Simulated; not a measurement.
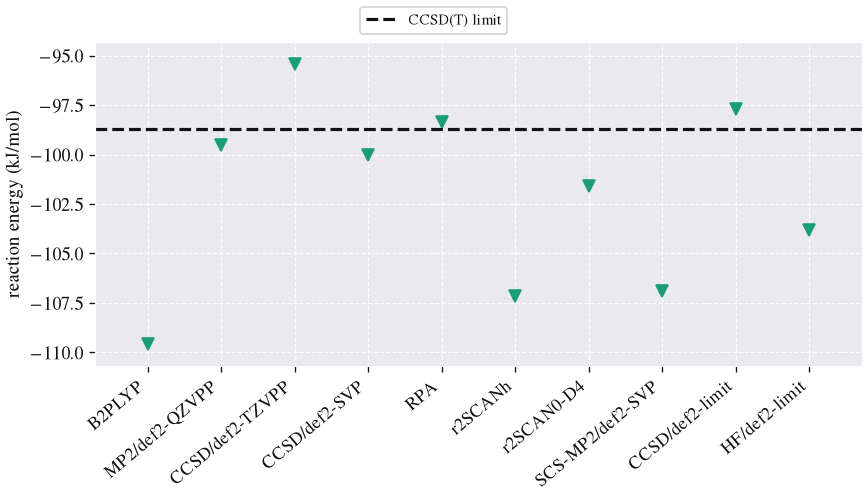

Electronic reaction energy of C₂H₆Sn ([CH3][Sn][CH3]) [singlet] + H₂O (O) → CH₄OSn ([CH3][Sn][OH]) [singlet] + CH₄ (C) (SMILES in brackets) at several levels (functionals in def2-TZVPP unless a basis is named), isolated molecules at PBE0-D4 triple-zeta geometries, minima by their frequencies, no zero-point or thermal terms. The line is frozen-core CCSD(T) at the basis limit (MP2 extrapolated from triple and quadruple zeta, plus CCSD(T) less MP2 in a smaller set). B2PLYP and RPA hold a correlation term that converges slowly with the basis, so part of the distance to the limit is basis error. No dispersion term is added to B2PLYP and r2SCANh. The distance of MP2/def2-QZVPP, CCSD/def2-TZVPP, CCSD/def2-SVP and SCS-MP2/def2-SVP to the limit includes basis error. Core potentials past Kr.

> What range do the values span, the line included?

From −109.6 kJ/mol (B2PLYP) to −95.4 kJ/mol (CCSD/def2-TZVPP).

> Which level comes closest to the line (CCSD(T) limit), and which misses most?

Closest RPA (−98.4 kJ/mol), against −98.7 kJ/mol; farthest B2PLYP (−109.6 kJ/mol).

Note: outer-core shells are correlated without core-valence functions, which makes the correlated values less sure; spin-orbit coupling is left out, and with Sn it can shift these values.
